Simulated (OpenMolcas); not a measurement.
# How methods differ on MoCl4O (SMILES O=[Mo](Cl)(Cl)(Cl)Cl)

MoCl4O has 6 atoms, charge 0, and is taken as a singlet. SMILES: `O=[Mo](Cl)(Cl)(Cl)Cl`. The shape is that of a PBE0-D4/def2-TZVP optimisation.

Quantity: the HOMO–LUMO gap, in eV. The values are calculated.

```csv
level,kind,program,value (eV),CPU time
HF/def2-SVP (core potential),Hartree–Fock,OpenMolcas,10.01,43 s
SVWN5/def2-SVP (core potential),LDA,OpenMolcas,2.33,82 s
PBE/def2-SVP (core potential),GGA,OpenMolcas,2.32,97 s
revPBE/def2-SVP (core potential),GGA,OpenMolcas,2.33,99 s
TPSS/def2-SVP (core potential),meta-GGA,OpenMolcas,2.41,2.1 min
r2SCAN/def2-SVP (core potential),meta-GGA,OpenMolcas,2.53,1.7 min
M06-2X/def2-SVP (core potential),hybrid meta-GGA,OpenMolcas,6.01,89 s
B2PLYP/def2-SVP (core potential),double hybrid,OpenMolcas,6.16,64 s
```

The values span 2.32 to 10.01 eV. Orbital gaps aren't excitation energies, and those of double hybrids come from the SCF part alone; they tend to grow with the share of exact exchange. CPU times are rough (shared hosts): they show what a rung costs within a factor of a few.

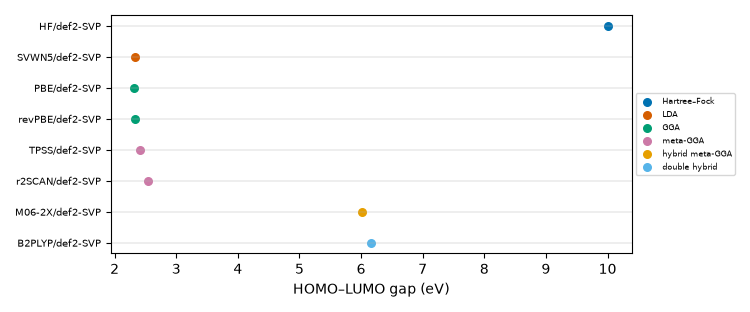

The values of the table, level by level.

Hardware for the timed runs behind this: one thread of AMD EPYC 7R43 (Zen 3). The machines were shared with other jobs.
